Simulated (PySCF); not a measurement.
Input file:

```
{"job": {"kind": "nmr", "xc": "PBE0", "basis": "pcSseg-1"}, "charge": 0, "multiplicity": 1}
P      2.604972     0.717821     1.399302
Si     1.365749    -0.451939    -0.053652
C     -0.415131    -0.420390     0.620184
C     -1.131132     0.898752     0.485138
C     -2.043711     0.398316    -0.343582
Cl    -3.379113     1.044759    -1.192894
C     -1.503228    -0.999467    -0.324364
H      2.226086     1.960577     0.922338
H      3.750141     0.702010     0.624139
H      1.370555     0.073293    -1.424065
H      1.854989    -1.835393    -0.066006
H     -0.459438    -0.832302     1.629920
H     -0.943143     1.867180     0.907447
H     -1.144091    -1.375972    -1.279742
H     -2.157919    -1.739254     0.131476
```

Run with:

```sh
OMP_NUM_THREADS=1 python probes_run.py task.json out
```

Geometry: GFN2-xTB.

The calculation used PBE0/pcSseg-1, SCF density, gas phase, non-relativistic (PySCF 2.14.0).

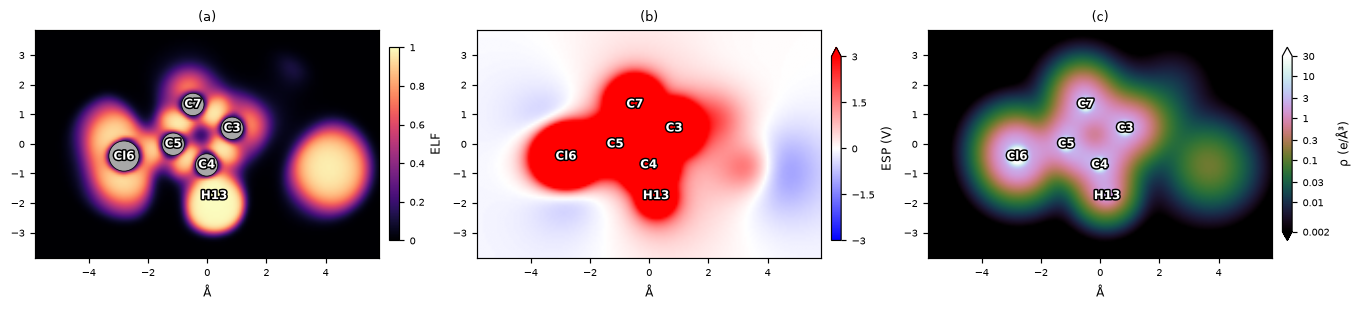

C4H8ClPSi (SMILES P[SiH2][C@H]1C=C(Cl)C1). (a) ELF; (b) electrostatic potential; (c) electron density on the plane of atoms C3, C4 and C5. Grey discs cover the atomic cores in the ELF map.

Question: Interpret the plot.

Answer:
- Atoms in the plane: C, Cl and H.
- C–C (1.33 Å): the density is about 2.3 e/Å³ at the midpoint; the ELF peaks at about 0.90 between the atoms (a short, multiple covalent bond).
- C–Cl (1.71 Å): the density is about 1.5 e/Å³ at the midpoint; the ELF peaks at about 0.90 between the atoms, as expected for localised, covalent bonding.
- C–H (1.07 Å): the density is about 2 e/Å³ at the midpoint; the ELF climbs to about 1 towards the hydrogen, as it does in any bond to H; a covalent bond by its length.
- C–C (1.50 Å): ρ at the midpoint is about 1.7 e/Å³; the ELF peaks at about 0.95 between the atoms: a covalent bond.
- The ELF also peaks beside Cl6, away from the bonds: lone-pair regions.
- Outside the dense part of the molecule the potential is most negative (−1.0 V) near P1, which lies off the plane.

Time and hardware: the PBE0/pcSseg-1 NMR shielding run behind this (15 atoms in its input) took 37 s of wall time on one thread of Arm Neoverse V1, with a peak memory of 0.81 GiB. The host was shared, so the time is rough.
